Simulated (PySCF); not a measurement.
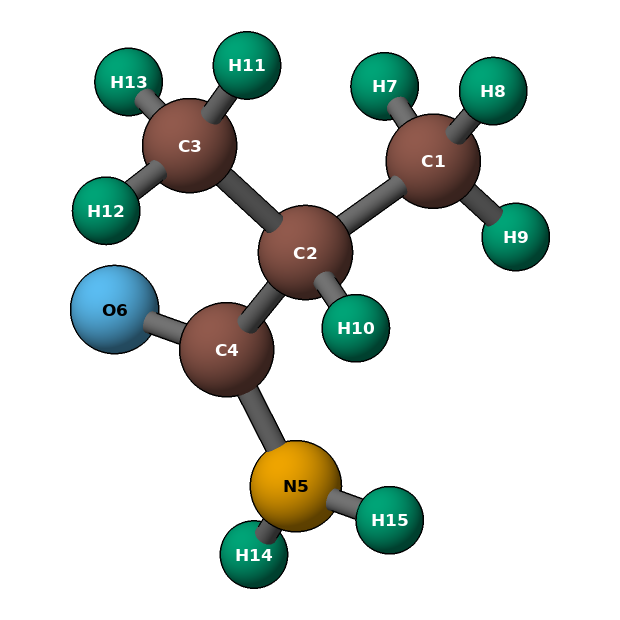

Computed geometry: GFN2-xTB optimisation. No frequency run is at hand to confirm it as a minimum. Properties computed with GIAO PBE0/pcSseg-1 NMR shielding, non-relativistic, gas phase (PySCF 2.14.0). Principal shieldings σ11 ≤ σ22 ≤ σ33, span Ω = σ33 − σ11, skew κ = 3(σiso − σ22)/Ω.

Give the shielding tensors of the N atoms.

```
atom   σ11    σ22    σ33   σiso      Ω     κ
  N5  65.6  149.3  247.5  154.1  181.9  0.08
```

Shieldings and span in ppm.

The PBE0/pcSseg-1 NMR shielding run behind this (15 atoms in its input) took 15 s of wall time on one thread of Intel Xeon at 2.3 GHz, with a peak memory of 0.77 GiB. The host was shared, so the time is rough.
